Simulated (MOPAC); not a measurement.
**Geometry relaxation of MoNH2S2Cl (charge −1)**

System: MoNH2S2Cl, charge −1, multiplicity 2.
Method: PM6, ROHF, COSMO solvent acetonitrile (MOPAC 23.2.5).

The run did not end well. The starting geometry was optimised with PM6.

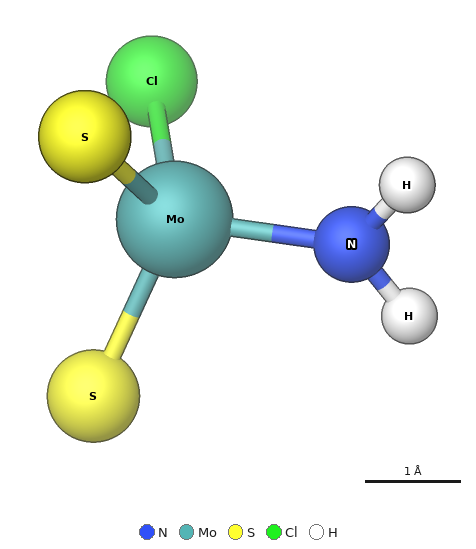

The input geometry (ball-and-stick view, seen at a tilt). Sticks mark near contacts. Bond lengths as drawn: Cl–Mo 2.40 Å, H–N 1.02 to 1.03 Å, Mo–N 1.89 Å and Mo–S 2.11 to 2.17 Å.

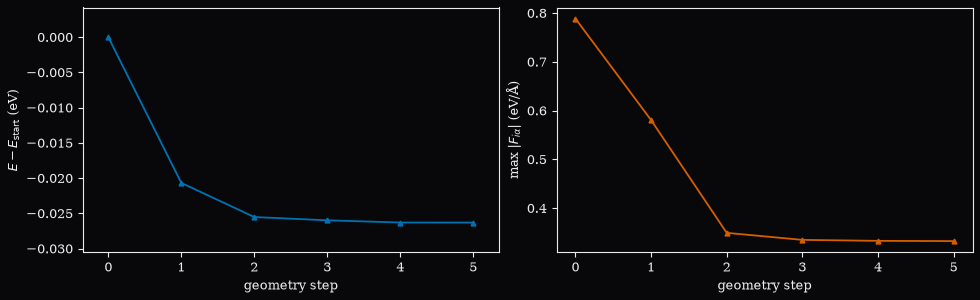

Progress of the relaxation, step by step (steps are counted from 0).

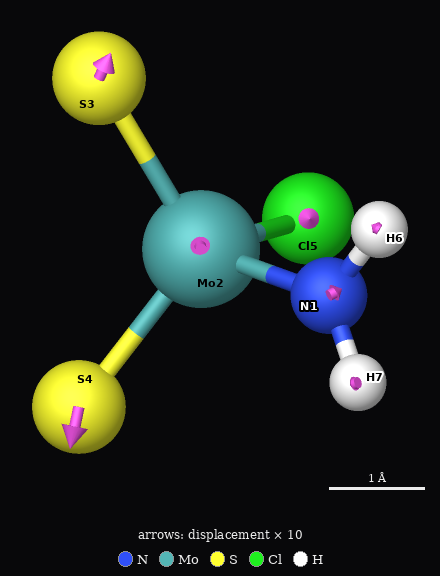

The starting structure with the displacements as pink arrows, magnified 10 times (ball-and-stick view, seen at a tilt). The two geometries are laid on each other by the best rigid fit. The relaxation stopped without meeting its thresholds, so the last structure isn't shown to be converged. The atom that moves furthest after the best rigid fit is S4 (0.046 Å). By element the largest moves are S 0.046 Å, Cl 0.024 Å, Mo 0.022 Å, N 0.017 Å, H 0.011 Å. Among the contacts that change: Mo2–S4 2.115 → 2.159 Å, Mo2–Cl5 2.401 → 2.364 Å, N1–Mo2 1.893 → 1.914 Å, Mo2–S3 2.171 → 2.187 Å. After 5 geometry steps the energy has fallen by 0.026 eV. The largest force component goes from 0.79 to 0.33 eV/Å. (Atoms are counted from 1 in the order of the input.)

These pictures come from the run below.

### The input (calc.mop)
```
PM6 RHF CHARGE=-1 CYCLES=200 EPS=35.7 GNORM=0.01 DOUBLET OPEN(1,1) AUX(PRECISION=9) THREADS=1
job ClH2MoNS2

N 0.000000 1 0.000000 1 0.000000 1
Mo 1.893407 1 0.000000 1 0.000000 1
S 2.746677 1 1.995951 1 0.000000 1
S 2.535829 1 -1.147021 1 -1.656332 1
Cl 2.548632 1 -1.193765 1 1.977206 1
H -0.553896 1 0.731220 1 0.466002 1
H -0.667916 1 -0.611336 1 -0.470783 1
```

Launch command:
```bash
mopac calc.mop
```

### Log
```
MOPAC v23.2.5
PM6 CALCULATION RESULTS

 *  PM6        - The PM6 Hamiltonian to be used
 *  DOUBLET    - SPIN STATE DEFINED AS A DOUBLET
 *  RHF        - RESTRICTED HARTREE-FOCK CALCULATION
 *
 *
 *
 *                 CHARGE ON SYSTEM = -1
 *
 *
 *
 *  OPEN(M,N)  - THERE ARE 1 ELECTRONS IN 1 LEVELS
 *  EPS=35.7   - USE COSMO IMPLICIT SOLVATION MODEL
 *  THREADS=1  - MULTI-THREADING NOT USED
 *  CYCLES=    - DO A MAXIMUM OF 200 STEPS
 *  GNORM      - EXIT WHEN GRADIENT NORM DROPS BELOW 0.010
 *  AUX        - OUTPUT AUXILIARY INFORMATION
PM6 RHF CHARGE=-1 CYCLES=200 EPS=35.7 GNORM=0.01 DOUBLET OPEN(1,1) AUX(PRECISION=9) THREADS=1
 job ClH2MoNS2

   ATOM   CHEMICAL          X               Y               Z
  NUMBER   SYMBOL      (ANGSTROMS)     (ANGSTROMS)     (ANGSTROMS)

     1       N          0.00000000  *   0.00000000  *   0.00000000  *
     2      Mo          1.89340700  *   0.00000000  *   0.00000000  *
     3       S          2.74667700  *   1.99595100  *   0.00000000  *
     4       S          2.53582900  *  -1.14702100  *  -1.65633200  *
     5      Cl          2.54863200  *  -1.19376500  *   1.97720600  *
     6       H         -0.55389600  *   0.73122000  *   0.46600200  *
     7       H         -0.66791600  *  -0.61133600  *  -0.47078300  *

          CARTESIAN COORDINATES

    NO.       ATOM           X           Y           Z

     1         N          0.0000      0.0000      0.0000
     2        Mo          1.8934      0.0000      0.0000
     3         S          2.7467      1.9960      0.0000
     4         S          2.5358     -1.1470     -1.6563
     5        Cl          2.5486     -1.1938      1.9772
     6         H         -0.5539      0.7312      0.4660
     7         H         -0.6679     -0.6113     -0.4708

           Empirical Formula: H2 N Mo S2 Cl  =     7 atoms

      MOLECULAR POINT GROUP   :   C1

 DOUBLET STATE CALCULATION

      THERE ARE   16 DOUBLY FILLED LEVELS

      RHF CALCULATION, NO. OF DOUBLY OCCUPIED LEVELS = 16

                       NO. OF SINGLY OCCUPIED LEVELS =    1

          Geometry optimization using EF

          DIAGONAL MATRIX USED AS START HESSIAN

 CYCLE:     1 TIME:   0.223 TIME LEFT:  2.00D  GRAD.:    37.030 HEAT: -115.5593
 CYCLE:     2 TIME:   0.355 TIME LEFT:  2.00D  GRAD.:    28.673 HEAT: -116.0361
 CYCLE:     3 TIME:   0.270 TIME LEFT:  2.00D  GRAD.:    20.713 HEAT: -116.1478
 CYCLE:     4 TIME:   0.535 TIME LEFT:  2.00D  GRAD.:    19.795 HEAT: -116.1585
 CYCLE:     5 TIME:   0.379 TIME LEFT:  2.00D  GRAD.:    19.616 HEAT: -116.1658
 CYCLE:     6 TIME:   0.375 TIME LEFT:  2.00D  GRAD.:    19.570 HEAT: -116.1658

     TRUST RADIUS NOW LESS THAN  0.00010 OPTIMIZATION TERMINATING
      THE GEOMETRY MAY NOT BE COMPLETELY OPTIMIZED
      (TO CONTINUE, ADD 'LET DDMIN=0.0' TO THE KEYWORD LINE)

 -------------------------------------------------------------------------------
 PM6 RHF CHARGE=-1 CYCLES=200 EPS=35.7 GNORM=0.01 DOUBLET OPEN(1,1) AUX(PRECISION=9) THREADS=1
 job ClH2MoNS2

     GEOMETRY OPTIMISED USING EIGENVECTOR FOLLOWING (EF).
     SCF FIELD WAS ACHIEVED

                              PM6 CALCULATION

          FINAL HEAT OF FORMATION =       -116.16577 KCAL/MOL =    -486.03760 KJ/MOL
          VAN DER WAALS AREA      =        155.23 SQUARE ANGSTROMS

          DIELECTRIC ENERGY       =         -3.77544 EV
          COSMO AREA              =        155.23 SQUARE ANGSTROMS
          COSMO VOLUME            =        153.90 CUBIC ANGSTROMS

          GRADIENT NORM           =         19.57010          =       7.39680 PER ATOM
  TO REDUCE GNORM FURTHER, TRY ADDING KEYWORD 'NOANCI' AND RE-RUN THE JOB
          IONIZATION POTENTIAL    =          7.554073 EV          STATE:   1 DOUBLET A
          HOMO (SOMO) LUMO (EV)   =       -8.614 ( -3.653)  0.471
          NO. OF FILLED LEVELS    =         16
          AND NO. OF OPEN LEVELS  =          1
          MOLECULAR WEIGHT        =        211.5355         POINT GROUP:  C1

          MOLECULAR DIMENSIONS (Angstroms)

            Atom       Atom       Distance
            H     7    S     3     4.32706
            H     6    S     4     4.09474
           Cl     5    H     7     3.14613

          SCF CALCULATIONS        =         19

          WALL-CLOCK TIME         =      2.398 SECONDS
          COMPUTATION TIME        =      2.397 SECONDS

       FINAL  POINT  AND  DERIVATIVES

   PARAMETER     ATOM    TYPE            VALUE        GRADIENT
      1          1  N    CARTESIAN X    -0.003630     -7.293330  KCAL/ANGSTROM
      2          1  N    CARTESIAN Y    -0.000770      2.658055  KCAL/ANGSTROM
      3          1  N    CARTESIAN Z     0.014608     -1.564517  KCAL/ANGSTROM
      4          2 Mo    CARTESIAN X     1.910418     -4.357141  KCAL/ANGSTROM
      5          2 Mo    CARTESIAN Y    -0.003247      1.352091  KCAL/ANGSTROM
      6          2 Mo    CARTESIAN Z     0.011685      5.822317  KCAL/ANGSTROM
      7          3  S    CARTESIAN X     2.738265      7.664474  KCAL/ANGSTROM
      8          3  S    CARTESIAN Y     2.020751     -2.027871  KCAL/ANGSTROM
      9          3  S    CARTESIAN Z     0.016387     -4.905206  KCAL/ANGSTROM
     10          4  S    CARTESIAN X     2.532008      6.097775  KCAL/ANGSTROM
     11          4  S    CARTESIAN Y    -1.180366      3.994558  KCAL/ANGSTROM
     12          4  S    CARTESIAN Z    -1.688090     -0.836806  KCAL/ANGSTROM
     13          5 Cl    CARTESIAN X     2.531535      6.405102  KCAL/ANGSTROM
     14          5 Cl    CARTESIAN Y    -1.180182     -3.178446  KCAL/ANGSTROM
     15          5 Cl    CARTESIAN Z     1.965081      3.986706  KCAL/ANGSTROM
     16          6  H    CARTESIAN X    -0.546152     -2.028856  KCAL/ANGSTROM
     17          6  H    CARTESIAN Y     0.737288     -2.889556  KCAL/ANGSTROM
     18          6  H    CARTESIAN Z     0.461413     -1.036575  KCAL/ANGSTROM
     19          7  H    CARTESIAN X    -0.657700     -6.488061  KCAL/ANGSTROM
     20          7  H    CARTESIAN Y    -0.615223      0.091121  KCAL/ANGSTROM
     21          7  H    CARTESIAN Z    -0.476052     -1.465864  KCAL/ANGSTROM

   ATOM   CHEMICAL          X               Y               Z
  NUMBER   SYMBOL      (ANGSTROMS)     (ANGSTROMS)     (ANGSTROMS)

     1       N         -0.00363020  *  -0.00076993  *   0.01460827  *
     2      Mo          1.91041761  *  -0.00324695  *   0.01168453  *
     3       S          2.73826538  *   2.02075130  *   0.01638725  *
     4       S          2.53200802  *  -1.18036582  *  -1.68808974  *
     5      Cl          2.53153512  *  -1.18018218  *   1.96508116  *
     6       H         -0.54615190  *   0.73728825  *   0.46141315  *
     7       H         -0.65770001  *  -0.61522290  *  -0.47605195  *

                             CARTESIAN COORDINATES

   1    N       -0.003630204    -0.000769926     0.014608269
   2   Mo        1.910417612    -0.003246946     0.011684531
   3    S        2.738265376     2.020751302     0.016387246
   4    S        2.532008025    -1.180365819    -1.688089738
   5   Cl        2.531535119    -1.180182179     1.965081161
   6    H       -0.546151897     0.737288254     0.461413154
   7    H       -0.657700011    -0.615222897    -0.476051948

           Empirical Formula: H2 N Mo S2 Cl  =     7 atoms

      MOLECULAR POINT GROUP   :   C1

                  EIGENVALUES
 -29.69394 -29.52778 -29.32355 -25.79013 -16.62240 -14.58568 -13.00966 -12.79423
 -12.06766 -10.58987 -10.35901  -9.95742  -9.66238  -9.14870  -8.78065  -8.61368
  -3.65346   0.47079   0.98561   1.12359   1.67402   1.76456   2.49288   2.59168
   2.62048   2.75053   2.80042   2.91204   2.93270   3.08557   3.14029   3.50765
   3.58892   4.43567   4.51544   6.44435   7.42263  93.65578  93.71938  93.77024
  93.88153  93.88599

              NET ATOMIC CHARGES AND DIPOLE CONTRIBUTIONS

  ATOM NO.   TYPE          CHARGE      No. of ELECS.   s-Pop       p-Pop       d-Pop
    1          N          -0.343723        5.3437     1.49374     3.84998
    2         Mo           1.251223        4.7488     1.02683     0.25714     3.46481
    3          S          -1.058501        7.0585     1.94055     5.03634     0.08161
    4          S          -0.931839        6.9318     1.93930     4.90686     0.08568
    5         Cl          -0.446264        7.4463     1.99138     5.45350     0.00138
    6          H           0.263799        0.7362     0.73620
    7          H           0.265305        0.7347     0.73469
 DIPOLE           X         Y         Z       TOTAL
 POINT-CHG.   -10.716    -2.672     3.679    11.641
 HYBRID         1.417     0.932    -1.798     2.472
 SUM           -9.299    -1.740     1.881     9.645

          ATOMIC ORBITAL ELECTRON POPULATIONS

     Atom    s        px        py        pz      x^2-y^2     xz        z^2       yz        xy
    1  N   1.49374   1.25969   1.25232   1.33797
    2 Mo   1.02683   0.10275   0.06862   0.08577   0.67642   0.73093   0.69247   0.67220   0.69278
    3  S   1.94055   1.69617   1.63589   1.70428   0.02511   0.00732   0.00969   0.01816   0.02133
    4  S   1.93930   1.63960   1.63468   1.63258   0.01036   0.01900   0.02745   0.01827   0.01060
    5 Cl   1.99138   1.88778   1.83944   1.72629   0.00025   0.00033   0.00041   0.00020   0.00019
    6  H   0.73620
    7  H   0.73469

 *                    *
 * JOB ENDED NORMALLY *
 *                    *

 TOTAL JOB TIME:             2.40 SECONDS

 == MOPAC DONE ==
```

### Trajectory as extended XYZ (Å, eV, eV/Å), 6 frames, from step=0 to step=5
```
7
Properties=species:S:1:pos:R:3:forces:R:3 step=0 energy=-5.01113
N     0.0000    0.0000    0.0000   -0.3835  -0.0469   0.2299
Mo    1.8934    0.0000    0.0000    0.3820   0.1385   0.5985
S     2.7467    1.9960    0.0000   -0.1788   0.5422   0.2136
S     2.5358   -1.1470   -1.6563   -0.0106  -0.7578  -0.7886
Cl    2.5486   -1.1938    1.9772   -0.3165   0.1325  -0.1745
H    -0.5539    0.7312    0.4660    0.2543   0.0460  -0.0424
H    -0.6679   -0.6113   -0.4708    0.2532  -0.0545  -0.0364
7
Properties=species:S:1:pos:R:3:forces:R:3 step=1 energy=-5.03180
N    -0.0068   -0.0016    0.0029    0.2533   0.0119   0.2734
Mo    1.9006    0.0029    0.0217    0.4444  -0.4276  -0.5806
S     2.7439    2.0111    0.0043   -0.3212   0.2247   0.2618
S     2.5384   -1.1730   -1.6921   -0.3673  -0.0246   0.2882
Cl    2.5396   -1.1871    1.9711   -0.3045   0.1803  -0.2035
H    -0.5494    0.7327    0.4610    0.0996   0.1415   0.0097
H    -0.6632   -0.6131   -0.4749    0.1959  -0.1062  -0.0490
7
Properties=species:S:1:pos:R:3:forces:R:3 step=2 energy=-5.03664
N    -0.0055   -0.0003    0.0140    0.3493  -0.1500   0.0582
Mo    1.9089   -0.0031    0.0127    0.2172  -0.0693  -0.2853
S     2.7396    2.0203    0.0150   -0.3406   0.0690   0.2190
S     2.5335   -1.1795   -1.6886   -0.2843  -0.1509   0.0692
Cl    2.5328   -1.1810    1.9658   -0.2833   0.1484  -0.1812
H    -0.5466    0.7364    0.4610    0.0625   0.1553   0.0583
H    -0.6592   -0.6153   -0.4765    0.2792  -0.0025   0.0619
7
Properties=species:S:1:pos:R:3:forces:R:3 step=3 energy=-5.03711
N    -0.0041   -0.0007    0.0145    0.3242  -0.1214   0.0665
Mo    1.9101   -0.0032    0.0119    0.1937  -0.0606  -0.2598
S     2.7386    2.0206    0.0161   -0.3349   0.0837   0.2138
S     2.5324   -1.1801   -1.6882   -0.2676  -0.1690   0.0432
Cl    2.5318   -1.1804    1.9653   -0.2788   0.1393  -0.1746
H    -0.5463    0.7371    0.4613    0.0822   0.1316   0.0478
H    -0.6581   -0.6152   -0.4762    0.2811  -0.0035   0.0631
7
Properties=species:S:1:pos:R:3:forces:R:3 step=4 energy=-5.03742
N    -0.0037   -0.0008    0.0146    0.3179  -0.1165   0.0676
Mo    1.9103   -0.0032    0.0117    0.1899  -0.0592  -0.2539
S     2.7383    2.0207    0.0163   -0.3328   0.0872   0.2129
S     2.5321   -1.1803   -1.6881   -0.2651  -0.1724   0.0377
Cl    2.5316   -1.1802    1.9651   -0.2780   0.1381  -0.1733
H    -0.5462    0.7373    0.4614    0.0868   0.1266   0.0455
H    -0.6578   -0.6152   -0.4761    0.2813  -0.0039   0.0635
7
Properties=species:S:1:pos:R:3:forces:R:3 step=5 energy=-5.03743
N    -0.0036   -0.0008    0.0146    0.3163  -0.1153   0.0678
Mo    1.9104   -0.0032    0.0117    0.1889  -0.0586  -0.2525
S     2.7383    2.0208    0.0164   -0.3324   0.0879   0.2127
S     2.5320   -1.1804   -1.6881   -0.2644  -0.1732   0.0363
Cl    2.5315   -1.1802    1.9651   -0.2778   0.1378  -0.1729
H    -0.5462    0.7373    0.4614    0.0880   0.1253   0.0449
H    -0.6577   -0.6152   -0.4761    0.2813  -0.0040   0.0636
```

### What the run reported

| quantity | value |
| --- | --- |
| outcome | not converged |
| heat of formation | −116.17 kcal/mol |
| basis functions | 42 |
| largest force | 0.404 eV/Å |
| hardware | 1 thread of Arm Neoverse N1, 98 GiB of memory available, shared host |
| wall time | 2.7 s |
| peak memory | 0.12 GiB |

### What went wrong

The run did not converge. Its last values aren't those of a finished run. Also noted for this run: gradient norm stays large. Notes on the run: TRUST RADIUS NOW LESS THAN  0.00010 OPTIMIZATION TERMINATING.
